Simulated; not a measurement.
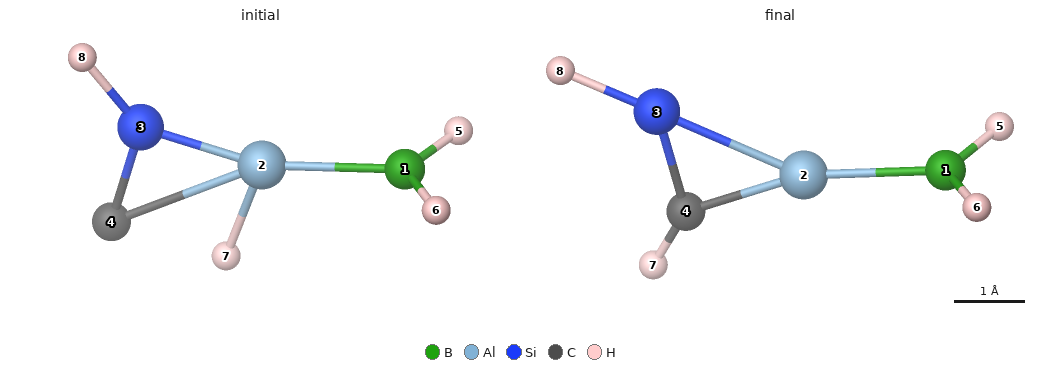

The structure of CH4AlBSi before (left) and after (right) a relaxation, at one scale.

A ball-and-stick model, seen at a tilt.



Theory: RKS PBE-D4/def2-SVP.

Input
```yaml
crystal:
  periodic: [false, false, false]
  atoms:
    - {symbol: B, position_ang: [-0.645839, 1.926182, -0.075391]}
    - {symbol: Al, position_ang: [-0.007591, -0.068850, 0.071145]}
    - {symbol: Si, position_ang: [0.286454, -1.755234, 0.747007]}
    - {symbol: C, position_ang: [1.107928, -2.187261, -0.755499]}
    - {symbol: H, position_ang: [-1.722169, 2.208010, -0.514069]}
    - {symbol: H, position_ang: [0.052063, 2.833104, 0.272141]}
    - {symbol: H, position_ang: [0.819084, -0.593949, -1.369132]}
    - {symbol: H, position_ang: [0.054717, -2.552453, 1.899022]}
basis:
  gaussian: {orbitals: def2-SVP}
hamiltonian: {xc: pbe, dispersion: d4}
relax: {f_tol: 0.03, max_steps: 250}
```

Run as
```bash
dft run in.yaml --threads 2 --pin off --events-out ev --progress --plain --max-ram 4352MiB
```

### Describe what moved and what it gained.

The atom that moves furthest after the best rigid fit is H7 (1.40 Å). Largest moves by element: H 1.40 Å, C 0.84 Å, Al 0.35 Å, B 0.30 Å, Si 0.28 Å. Some distances before and after: Al2–H7 1.742 → 2.865 Å, C4–H7 1.732 → 1.103 Å, Al2–C4 2.533 → 1.918 Å, Al2–Si3 1.840 → 2.325 Å. New bonds form, among them: C4–H7 (1.73 → 1.10 Å). Bonds break, among them: Al2–H7 (1.74 → 2.86 Å). Among the angles between lasting bonds that change: Al2–Si3–H8 141.8° → 179.6°, Al2–Si3–C4 89.2° → 53.8°, B1–Al2–Si3 160.9° → 149.2°. The energy falls by 128.3 kcal/mol in 12 geometry steps. The largest force component goes from 11 to 0.022 eV/Å.

The run behind this (8 atoms in its input) took 22 s of wall time on 2 threads of Arm Neoverse V1. The host was shared, so the time is rough. The program was a development build.
